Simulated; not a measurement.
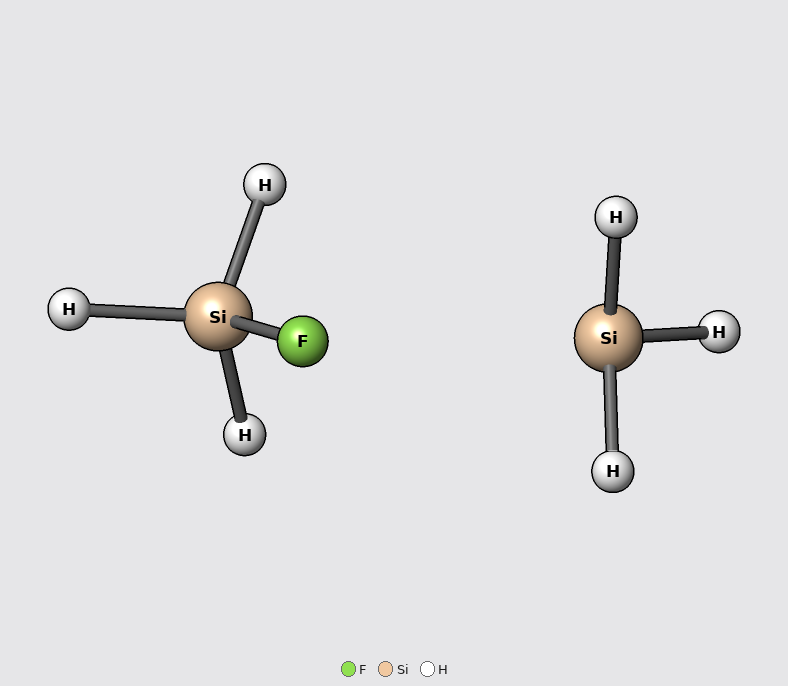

Charge 0, doublet. Harmonic vibrations computed with UKS PBE0-D4/def2-TZVP at a stationary point of the same level.

### Is this a minimum or a saddle point?

A minimum: no imaginary frequency, and the lowest mode lies at 30 cm⁻¹.

### How many vibrational modes are there, and where do they lie?

21 modes: 30, 47, 60, 91, 127, 130, 713, 716, 749, 870, 924, 928, 945, 957, 979, 2206, 2242, 2244, 2250, 2253, 2257 cm⁻¹.

The PBE0-D4/def2-TZVP vibrational analysis behind this (9 atoms in its input) took 49 s of wall time on 4 threads (processor not recorded). The program was a development build.
